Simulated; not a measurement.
# Barriers and T(E) in SiC/AlN/NbN, part 3 of 6

Wanted: barrier heights, local density of states and T(E) for SiC/AlN/NbN. The semiconductor is SiC zinc blende(111), undoped, with its far face capped by hydrogen, and the metal is NbN rock salt(111), with AlN zinc blende(111) between them (whole bilayers). After relaxation the nearest pair at the metal is Nb–Al at 3.14 Å, at a slant. The common net has a side of 3.111 Å, which strains the semiconductor by +0.4 %, the layer between by +0.0 % and the metal by -0.5 %, against typed lattice constants near PBE's. The first steps treat the bulk crystals alone.

PBE DFT, plane waves, PAW files (the session's first sound run).

So far: Starting point; The strained electrode, electrode SiC zinc blende(111); The strained electrode, electrode NbN rock salt(111).

### 4. Relaxation

System of this step: SiC/AlN/NbN. The cell holds 18 atoms: 3 C, 3 Si, 5 N, 3 Al, 3 Nb and 1 H. Its edges and angles: a = 3.111 Å, b = 3.111 Å, c = 36.655 Å, α = 90.0°, β = 90.0°, γ = 120.0°. Vacuum lies along c.

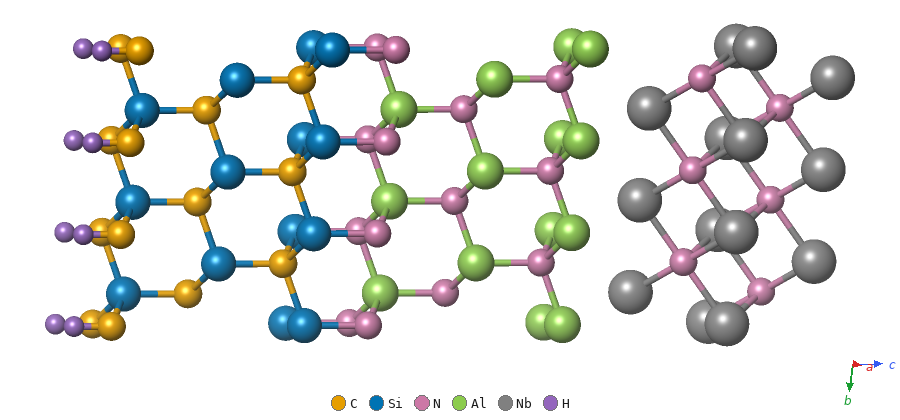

The cell of this step (carbon orange, silicon blue, nitrogen pink, aluminium green, niobium grey, hydrogen purple). Bonds to atoms that aren't drawn are left out. 1×3×1 cells are drawn. Some periodic images of atoms are drawn too.

The bonds at the contact set its dipole, and with it the barrier heights, so the interface is relaxed first in a short slab. The dipole correction removes the field between the unlike outer faces.

Input file input.yaml:

```yaml
crystal:
  lattice:
    - [3.111, 0.0, 0.0]
    - [-1.5555, 2.6942050312, 0.0]
    - [0.0, 0.0, 36.6551291006]
  atoms:
    - { symbol: C, position: [0.0, 0.0, 0.2182504931] }
    - { symbol: Si, position: [0.33333333, 0.66666667, 0.2354436224] }
    - { symbol: C, position: [0.33333333, 0.66666667, 0.2870230104] }
    - { symbol: Si, position: [0.66666667, 0.33333333, 0.3042161397] }
    - { symbol: C, position: [0.66666667, 0.33333333, 0.3557955277] }
    - { symbol: Si, position: [0.0, 0.0, 0.372988657] }
    - { symbol: "N", position: [0.0, 0.0, 0.4240047098] }
    - { symbol: Al, position: [0.33333333, 0.66666667, 0.4413317215] }
    - { symbol: "N", position: [0.33333333, 0.66666667, 0.4933127567] }
    - { symbol: Al, position: [0.66666667, 0.33333333, 0.5106397685] }
    - { symbol: "N", position: [0.66666667, 0.33333333, 0.5626208037] }
    - { symbol: Al, position: [0.0, 0.0, 0.5799478154] }
    - { symbol: Nb, position: [0.33333333, 0.66666667, 0.6420623537] }
    - { symbol: "N", position: [0.66666667, 0.33333333, 0.676984142] }
    - { symbol: Nb, position: [0.0, 0.0, 0.7119059303] }
    - { symbol: "N", position: [0.33333333, 0.66666667, 0.7468277186] }
    - { symbol: Nb, position: [0.66666667, 0.33333333, 0.7817495069] }
    - { symbol: H, position: [0.0, 0.0, 0.1882410503] }
kpoints:
  mp_grid: { grid: [8, 8, 1] }
scf:
  occupations: { method: fermi_dirac, width: 0.1 }
  max_iter: 150
hamiltonian:
  xc: pbe
efield:
  axis: 3
  dipole_correction: true
relax:
  f_tol: 0.04
  max_steps: 60
output:
  forces: true
```

The run is started by

```bash
$ dft run input.yaml --threads 4 --pin off --max-ram 16384MiB --backend cpu --events-out ev --progress --plain --runs-dir out
```

Numbers of over 12 decimals in the logs are rounded to 6 here.

What it wrote:

```text
[...]
Crystal: 18 atoms, lattice volume = 307.231 Å³
Basis set: ecut = 420 eV, 5967 PW (Γ), exchange–correlation on 48×48×500 points (8 copies of the dense FFT grid, shifted against one another)
Bands: 67, of which v1, the nominal top of the filled ones, is band 49 counted from 1 (48 counted from 0)
Symmetry: 6 space group operations
[...]
k-points: 10 of 64 (time reversal used)
[...]
SCF iter   1: F=—  HF=-19876.484562 eV  |F-HF|=—  |Δ(HF+E_count)|=         —  Δρ=7.06e-3  dr2=5.05e0  ethr=1.77e-3  p=-0.081 e·Å  D=-4.80e-2 V/Å  ΔV_dip=1.76 eV  dr2_dipole=3.27e0  V_vac-E_F(+/−)=4.81/3.05 eV  ⟨swp⟩=9.9  Hψ=3729  notcnv=0  defer=7
efield: sawtooth ramp at fractional position 0.9350 (placed from the atoms, in the widest stretch of the axis that holds none; the zero of the levels goes with the place), width 0.1000; the density the first Hamiltonian is built on has a dipole p = -0.081 e·Å; the dipole correction subtracts the counter field D = -4.80e-2 V/Å, which shifts the + side's vacuum level by +1.76 eV against the − side's; the planar-averaged density in the ramp window peaks in size at 2.1e-4 e/Å³
[...]
SCF iter   2: F=—  HF=-19895.575033 eV  |F-HF|=—  |Δ(HF+E_count)|=    1.91e1  Δρ=8.37e-2  dr2=3.50e3  ethr=1.77e-3  p=-0.337 e·Å  D=-1.98e-1 V/Å  ΔV_dip=7.27 eV  dr2_dipole=3.58e3  V_vac-E_F(+/−)=6.74/-0.53 eV  ⟨swp⟩=9.6  Hψ=2234  notcnv=0  defer=33  recentre
[...]
SCF iter  14: F=-19876.243424 eV  HF=-19876.243425 eV  |F-HF|=6.61e-7  |Δ(HF+E_count)|=   1.10e-5  Δρ=7.98e-6  dr2=7.65e-7  ethr=4.08e-8  p=-0.116 e·Å  D=-6.85e-2 V/Å  ΔV_dip=2.51 eV  dr2_dipole=1.81e-7  V_vac-E_F(+/−)=4.76/2.25 eV  ⟨swp⟩=4.0  Hψ=2386  notcnv=0
WARN: efield: at this solve's end the planar-averaged density reaches 4.26e-5 e/Å³ inside the ramp window [0.9077, 0.0623] (bound 1e-5 e/Å³); the window's nearer edge stands 4.62 Å from this solve's nearest atom along the axis. Its work functions, free energy, forces, stress, dipole, levels and responses can be off, and this figure does not tell by how much. A short vacuum, a low `basis.ecutwfc` or `basis.ecutrho_ratio` and negative occupations (`scf.occupations.method`) can put density there. See the manual's quickstart, § The vacuum guard
SCF 1 converged in 14 iterations: F = -19876.243424 eV  dr2 = 7.65e-7
[...]
relax step   1: F+E_penalty+E_count = -19876.24342444 eV  Δ(F+E_penalty+E_count) = +0.000e0 eV  max|allowed force component| = 2.653e0 eV/Å  Δτ_max = 0.0000 Å  (14 SCF iters, dr2 threshold 4.00e-5 eV, accepted)
[...]
SCF iter   1: F=—  HF=-19876.795066 eV  |F-HF|=—  |Δ(HF+E_count)|=         —  Δρ=1.06e-2  dr2=1.88e0  ethr=1.96e-3  p=-0.116 e·Å  D=-6.85e-2 V/Å  ΔV_dip=2.51 eV  dr2_dipole=2.50e-1  V_vac-E_F(+/−)=4.85/2.34 eV  ⟨swp⟩=1.0  Hψ=2669  notcnv=0  defer=21
efield: sawtooth ramp at fractional position 0.9350 (handed on by an earlier solve), width 0.1000; the density the first Hamiltonian is built on has a dipole p = -0.116 e·Å; the dipole correction subtracts the counter field D = -6.85e-2 V/Å, which shifts the + side's vacuum level by +2.51 eV against the − side's; the planar-averaged density in the ramp window peaks in size at 3.4e-5 e/Å³
[...]
SCF iter   2: F=—  HF=-19876.697388 eV  |F-HF|=—  |Δ(HF+E_count)|=   9.77e-2  Δρ=5.05e-3  dr2=2.14e-1  ethr=1.92e-3  p=-0.150 e·Å  D=-8.84e-2 V/Å  ΔV_dip=3.24 eV  dr2_dipole=8.53e-3  V_vac-E_F(+/−)=4.74/1.50 eV  ⟨swp⟩=3.2  Hψ=1337  notcnv=0  defer=23
[...]
SCF iter   7: F=-19876.659360 eV  HF=-19876.659395 eV  |F-HF|=3.53e-5  |Δ(HF+E_count)|=   5.60e-6  Δρ=7.12e-5  dr2=4.62e-5  ethr=1.02e-7  p=-0.123 e·Å  D=-7.26e-2 V/Å  ΔV_dip=2.66 eV  dr2_dipole=4.86e-7  V_vac-E_F(+/−)=4.73/2.07 eV  ⟨swp⟩=3.4  Hψ=2536  notcnv=0
[...]
SCF 2 converged in 7 iterations: F = -19876.659360 eV  dr2 = 4.62e-5
relax step   2: F+E_penalty+E_count = -19876.65935997 eV  Δ(F+E_penalty+E_count) = -4.159e-1 eV  max|allowed force component| = 9.877e-1 eV/Å  Δτ_max = 0.1946 Å  (7 SCF iters, dr2 threshold 1.00e-4 eV, accepted)
[...]
SCF iter   7: F=-19876.768345 eV  HF=-19876.768358 eV  |F-HF|=1.21e-5  |Δ(HF+E_count)|=   6.15e-6  Δρ=5.78e-5  dr2=1.73e-5  ethr=6.22e-8  p=-0.126 e·Å  D=-7.45e-2 V/Å  ΔV_dip=2.73 eV  dr2_dipole=1.28e-6  V_vac-E_F(+/−)=4.74/2.01 eV  ⟨swp⟩=5.0  Hψ=2297  notcnv=0
[...]
SCF 3 converged in 7 iterations: F = -19876.768345 eV  dr2 = 1.73e-5
relax step   3: F+E_penalty+E_count = -19876.76834539 eV  Δ(F+E_penalty+E_count) = -1.090e-1 eV  max|allowed force component| = 5.726e-1 eV/Å  Δτ_max = 0.1837 Å  (7 SCF iters, dr2 threshold 6.10e-5 eV, accepted)
[...]
relax step   4: F+E_penalty+E_count = -19876.75988097 eV  Δ(F+E_penalty+E_count) = +8.464e-3 eV  max|allowed force component| = 1.053e0 eV/Å  Δτ_max = 0.0524 Å  (7 SCF iters, dr2 threshold 4.54e-5 eV, rejected (line search))
[...]
relax step   5: F+E_penalty+E_count = -19876.79186434 eV  Δ(F+E_penalty+E_count) = -2.352e-2 eV  max|allowed force component| = 1.699e-1 eV/Å  Δτ_max = 0.0255 Å  (10 SCF iters, accepted)
[...]
relax step   6: F+E_penalty+E_count = -19876.79349965 eV  Δ(F+E_penalty+E_count) = -1.635e-3 eV  max|allowed force component| = 5.309e-2 eV/Å  Δτ_max = 0.0131 Å  (6 SCF iters, dr2 threshold 2.54e-6 eV, accepted)
SCF iter   1: F=—  HF=-19876.794091 eV  |F-HF|=—  |Δ(HF+E_count)|=         —  Δρ=1.81e-4  dr2=9.47e-4  ethr=1.92e-6  p=-0.125 e·Å  D=-7.34e-2 V/Å  ΔV_dip=2.69 eV  dr2_dipole=4.38e-5  V_vac-E_F(+/−)=4.74/2.05 eV  ⟨swp⟩=2.1  Hψ=1230  notcnv=0  defer=26
[...]
SCF iter   7: F=-19876.793580 eV  HF=-19876.793580 eV  |F-HF|=2.37e-9  |Δ(HF+E_count)|=   1.72e-9  Δρ=1.62e-6  dr2=2.27e-8  ethr=1.02e-10  p=-0.125 e·Å  D=-7.34e-2 V/Å  ΔV_dip=2.69 eV  dr2_dipole=3.96e-10  V_vac-E_F(+/−)=4.74/2.05 eV  ⟨swp⟩=5.0  Hψ=2235  notcnv=0
[...]
SCF 7 converged in 7 iterations: F = -19876.793580 eV  dr2 = 2.27e-8
relax step   7: F+E_penalty+E_count = -19876.79358049 eV  Δ(F+E_penalty+E_count) = -8.085e-5 eV  max|allowed force component| = 9.647e-3 eV/Å  Δτ_max = 0.0022 Å  (7 SCF iters, accepted)
SCF converged after 7 iterations
Free energy (F): -19876.793580 eV
[...]
Internal energy: -19876.659678 eV  (E = F + TS)
E sigma→0 (E₀):  -19876.726629 eV
Entropy (-TS):   -0.133902 eV (-7.439 meV/atom)
Fermi energy:    7.017774 eV
Dipole field:    D = -0.073426 V/Å  (p = -0.124667 e·Å, saw-weighted, corrected)
Work function:   Φ+ = 4.7381 eV   Φ− = 2.0476 eV
Levels:          The Fermi level and band energies are counted from a zero that moves with the ramp; work functions are not
Vacuum region:   at the solve's end the planar-averaged density reaches 5.88e-5 e/Å³ inside the ramp window [0.9077, 0.0623] (bound 1e-5 e/Å³)
[...]
--- Forces (eV/Å), atoms counted from 1 ---
  atom   1  C     -0.00000000    -0.00000000     0.00018151
  atom   2  Si     0.00000000     0.00000000    -0.00070350
  atom   3  C      0.00000000    -0.00000000     0.00191029
  atom   4  Si     0.00000000     0.00000000    -0.00233508
  atom   5  C      0.00000000    -0.00000000    -0.00250547
  atom   6  Si     0.00000000     0.00000000     0.00676748
  atom   7  N      0.00000000    -0.00000000    -0.00626200
  atom   8  Al     0.00000000     0.00000000     0.00763882
  atom   9  N     -0.00000000    -0.00000000    -0.00342469
  atom  10  Al     0.00000000     0.00000000    -0.00079149
  atom  11  N      0.00000000    -0.00000000     0.00745932
  atom  12  Al    -0.00000000     0.00000000    -0.00964045
  atom  13  Nb     0.00000000    -0.00000000     0.00127594
  atom  14  N      0.00000000     0.00000000     0.00062165
  atom  15  Nb     0.00000000     0.00000000    -0.00077645
  atom  16  N      0.00000000    -0.00000000     0.00046506
  atom  17  Nb     0.00000000     0.00000000     0.00005577
  atom  18  H      0.00000000     0.00000000     0.00017712
  max |Σ_I F_I| component: 1.14e-4 eV/Å
--- Relaxed structure (7 steps of the walk, 6 accepted, 0 SCFs on fresh bases) ---
  F+E_penalty+E_count = -19876.79358049 eV   max|allowed force component| = 9.647e-3 eV/Å
  atoms:
    - { symbol: C, position: [-1.05511132134884e-18, 0, 0.217552] }
    - { symbol: Si, position: [0.333333, 0.666667, 0.233687] }
    - { symbol: C, position: [0.333333, 0.666667, 0.285477] }
    - { symbol: Si, position: [0.666667, 0.333333, 0.302383] }
    - { symbol: C, position: [0.666667, 0.333333, 0.354454] }
    - { symbol: Si, position: [-3.2943576423489596e-18, 0, 0.370808] }
    - { symbol: N, position: [-6.349953806596809e-18, 0, 0.419801] }
    - { symbol: Al, position: [0.333333, 0.666667, 0.438983] }
    - { symbol: N, position: [0.333333, 0.666667, 0.489453] }
    - { symbol: Al, position: [0.666667, 0.333333, 0.508683] }
    - { symbol: N, position: [0.666667, 0.333333, 0.559301] }
    - { symbol: Al, position: [-2.2504454168650534e-19, 0, 0.579799] }
    - { symbol: Nb, position: [0.333333, 0.666667, 0.650173] }
    - { symbol: N, position: [0.666667, 0.333333, 0.681702] }
    - { symbol: Nb, position: [6.353795917963509e-18, 0, 0.716112] }
    - { symbol: N, position: [0.333333, 0.666667, 0.752296] }
    - { symbol: Nb, position: [0.666667, 0.333333, 0.785313] }
    - { symbol: H, position: [-1.3163303417200647e-18, 0, 0.187370] }
```

Run time: 30 s. Hardware: 4 threads of Arm Neoverse V2, shared host; peak memory 0.84 GiB; 1.9 min of CPU time.

Relaxation path:

```csv
step,energy less that of the first step (eV),largest force component (eV/Å)
1,0.0000,2.6531
2,-0.4159,0.9877
3,-0.5249,0.5726
4,-0.5165,1.0535
5,-0.5484,0.1699
6,-0.5501,0.0531
7,-0.5502,0.0096
```

Relaxation step 4 was tried and not accepted.

Forces are held to the 6 operations that the run works with; a distortion that breaks them can't arise in this run.

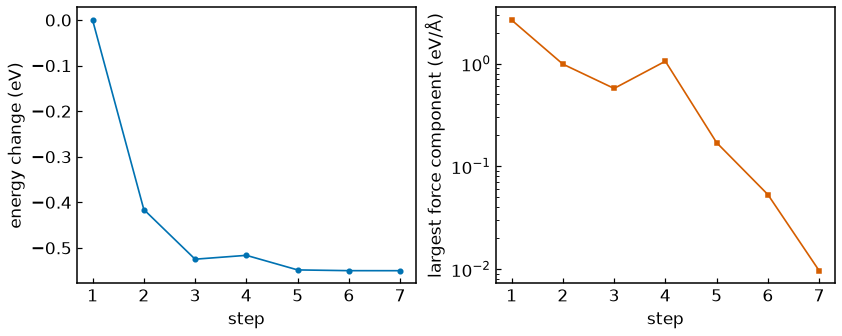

Energy and largest force along the relaxation.

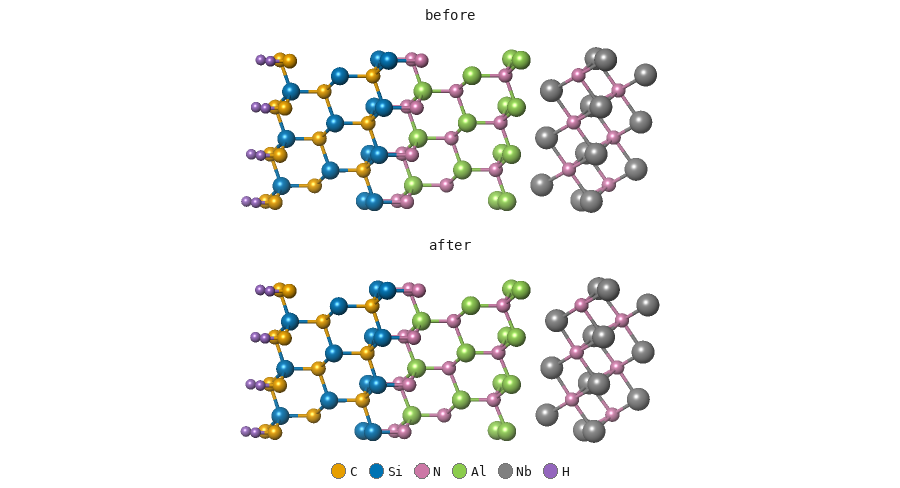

The structure before and after the relaxation, drawn at the same scale. Bonds to atoms that aren't drawn are left out.

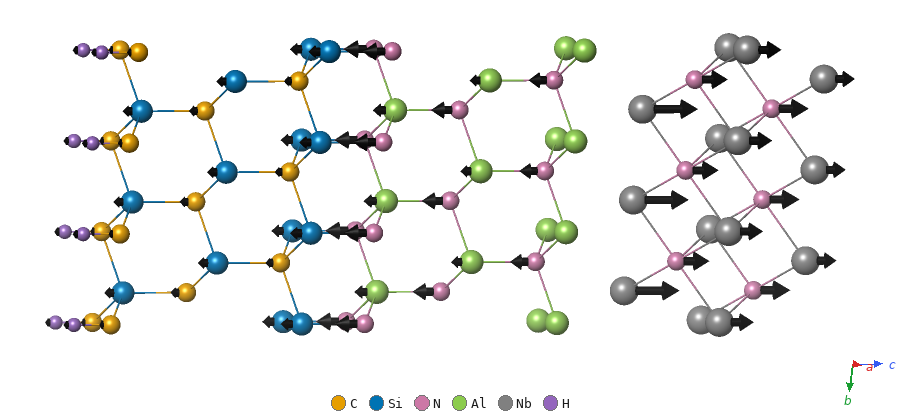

Displacements in the relaxation, exaggerated; the longest in the cell stands for 0.30 Å. Bonds to atoms that aren't drawn are left out. 1×3×1 cells are drawn. Some periodic images of atoms are drawn too.

The atoms that moved most (Å):

```csv
atom,dx,dy,dz,length
Nb13,0.000,0.000,0.297,0.297
N16,0.000,0.000,0.200,0.200
N14,0.000,0.000,0.173,0.173
Nb15,0.000,0.000,0.154,0.154
N7,0.000,0.000,-0.154,0.154
N9,0.000,0.000,-0.141,0.141
Nb17,0.000,0.000,0.131,0.131
N11,0.000,0.000,-0.122,0.122
```

Final coordinates:

```cif
data_structure
_symmetry_space_group_name_H-M 'P 1'
_symmetry_Int_Tables_number 1
_cell_length_a 3.1110
_cell_length_b 3.1110
_cell_length_c 36.6551
_cell_angle_alpha 90.000
_cell_angle_beta 90.000
_cell_angle_gamma 120.000
_cell_volume 307.23
loop_
_atom_site_label
_atom_site_type_symbol
_atom_site_fract_x
_atom_site_fract_y
_atom_site_fract_z
_atom_site_occupancy
C1 C 0.00000 0.00000 0.21755 1
Si2 Si 0.33333 0.66667 0.23369 1
C3 C 0.33333 0.66667 0.28548 1
Si4 Si 0.66667 0.33333 0.30238 1
C5 C 0.66667 0.33333 0.35445 1
Si6 Si 0.00000 0.00000 0.37081 1
N7 N 0.00000 0.00000 0.41980 1
Al8 Al 0.33333 0.66667 0.43898 1
N9 N 0.33333 0.66667 0.48945 1
Al10 Al 0.66667 0.33333 0.50868 1
N11 N 0.66667 0.33333 0.55930 1
Al12 Al 0.00000 0.00000 0.57980 1
Nb13 Nb 0.33333 0.66667 0.65017 1
N14 N 0.66667 0.33333 0.68170 1
Nb15 Nb 0.00000 0.00000 0.71611 1
N16 N 0.33333 0.66667 0.75230 1
Nb17 Nb 0.66667 0.33333 0.78531 1
H18 H 0.00000 0.00000 0.18737 1
```

Numbers from this step:

```yaml
free_energy: -19876.7936 eV
fermi_energy: 7.018 eV
```

The largest force component on a free atom ends at 0.0096 eV/Å. At one or more of this run's solves the program warned of density in the dipole ramp over its bound, where dipole, forces and levels can be off.

(Part 3 of 6 ends here.)

[Logs are printed without paths, hosts, clocks, repeated set-up lines and the standing remarks that a program may print on its own settings, such as how far it seeks lower states.]

[Hosts, paths, dates, database ids (printed as entryN), source tags and the programs' standing remarks are cut or masked in the printed files.]
